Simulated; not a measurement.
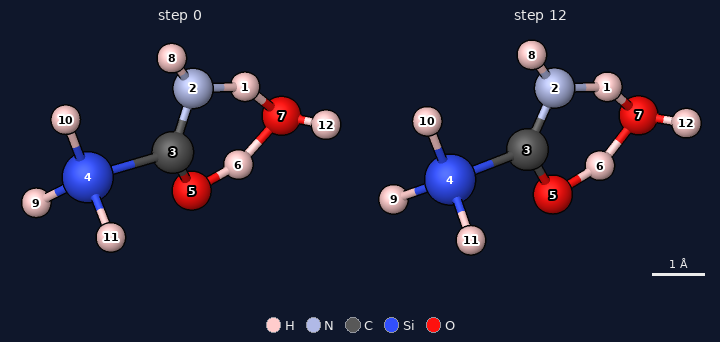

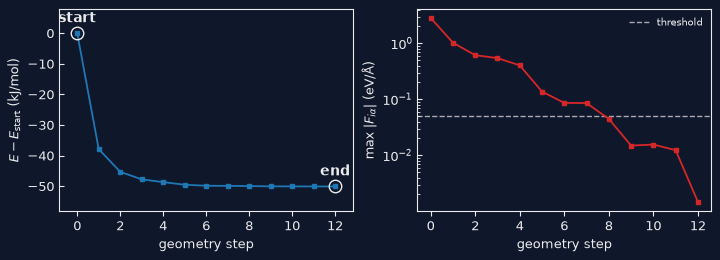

First and last geometry of a saddle-point search of CH₇NO₂Si, with the history of the run. Style: ball-and-stick. Shown at a tilt.

The calculation used RKS SPW92 (LDA)/pcseg-2.

Input
```yaml
crystal:
  periodic: [false, false, false]
  atoms:
    - {symbol: H, position_ang: [-0.728864, 1.574607, -0.662624]}
    - {symbol: N, position_ang: [-0.716987, 0.767277, 0.357983]}
    - {symbol: C, position_ang: [0.124618, -0.149838, -0.015386]}
    - {symbol: Si, position_ang: [0.342929, -1.707083, 1.193743]}
    - {symbol: O, position_ang: [0.469563, -0.270084, -1.203482]}
    - {symbol: H, position_ang: [0.191185, 0.705622, -1.703134]}
    - {symbol: O, position_ang: [-0.380698, 1.842367, -1.840764]}
    - {symbol: H, position_ang: [-1.064185, 0.747123, 1.272201]}
    - {symbol: H, position_ang: [-0.003246, -2.913287, 0.506659]}
    - {symbol: H, position_ang: [-0.347935, -1.474530, 2.491203]}
    - {symbol: H, position_ang: [1.821770, -1.745732, 1.410787]}
    - {symbol: H, position_ang: [0.201828, 2.558383, -1.886793]}
basis:
  gaussian: {orbitals: pcseg-2}
hamiltonian: {xc: lda}
saddle:
  f_tol: 0.05
  max_steps: 40
  mode_guess:
    - [0.1144, 0.2860, -0.5640]
    - [-0.0049, -0.0589, 0.0988]
    - [-0.0483, 0.0352, 0.0578]
    - [0.0113, -0.0049, -0.0200]
    - [-0.0485, 0.1423, -0.0965]
    - [0.2049, -0.5537, 0.2117]
    - [-0.2046, 0.1966, 0.1779]
    - [0.0159, -0.0931, 0.0957]
    - [0.0036, -0.0098, -0.0013]
    - [0.0042, 0.0103, -0.0214]
    - [0.0073, -0.0063, -0.0005]
    - [-0.0553, 0.0563, 0.0617]
```

Run as
```bash
dft run in.yaml --threads 8 --pin off --events-out ev --progress --plain --max-ram 19148MiB
```

Q: What do the curves and the structures tell?

A: It converged. Over 12 geometry steps the energy falls by 50.1 kJ/mol. Largest force component: 2.8 eV/Å at the start, 0.0015 eV/Å at the end. The atom that moves furthest after the best rigid fit is O5 (0.13 Å). By element the largest moves are O 0.13 Å, C 0.12 Å, H 0.09 Å, Si 0.07 Å, N 0.03 Å. Among the contacts that change: C3–Si4 1.984 → 1.893 Å, H1–O7 1.257 → 1.178 Å, Si4–H9 1.431 → 1.491 Å, O5–H6 1.131 → 1.186 Å. Among the angles between lasting bonds that change: N2–C3–Si4 116.8° → 124.0°, C3–Si4–H11 102.6° → 108.8°, H9–Si4–H10 116.0° → 110.3°. The run took 47 s on 8 threads of Intel Xeon 6975P-C (shared host).
